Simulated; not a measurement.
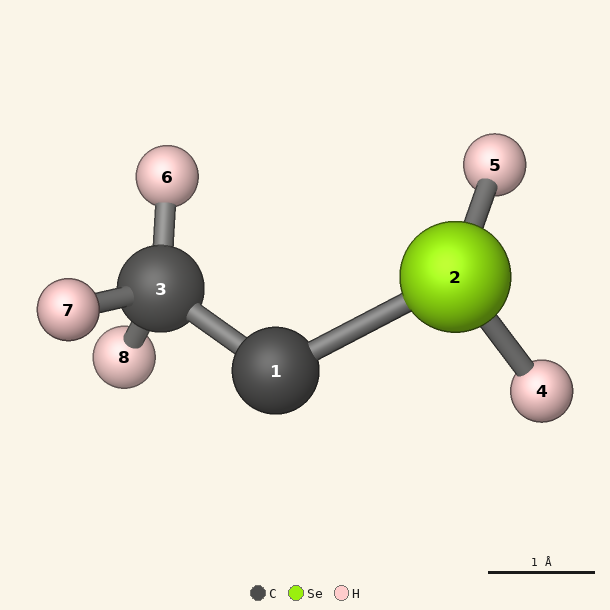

Numbered structure. The species has charge +1 and is a spin singlet. The computed structure is the end point of a PBE-D4/def2-SVP optimisation. No frequency run is at hand to confirm it as a minimum.

What are the angles Se2–C1–C3, C1–Se2–H4, C1–Se2–H5, H4–Se2–H5, C1–C3–H6, C1–C3–H7, C1–C3–H8, H6–C3–H7, H6–C3–H8, H7–C3–H8?

| angle | degrees |
| --- | --- |
| Se2–C1–C3 | 118.3 |
| C1–Se2–H4 | 94.9 |
| C1–Se2–H5 | 115.4 |
| H4–Se2–H5 | 95.6 |
| C1–C3–H6 | 125.3 |
| C1–C3–H7 | 106.0 |
| C1–C3–H8 | 101.4 |
| H6–C3–H7 | 112.4 |
| H6–C3–H8 | 110.9 |
| H7–C3–H8 | 96.6 |

The calculation behind this (8 atoms in its input) took 16 s on 2 threads of Arm Neoverse V2. The host was shared, so the time is rough. The program was a development build.
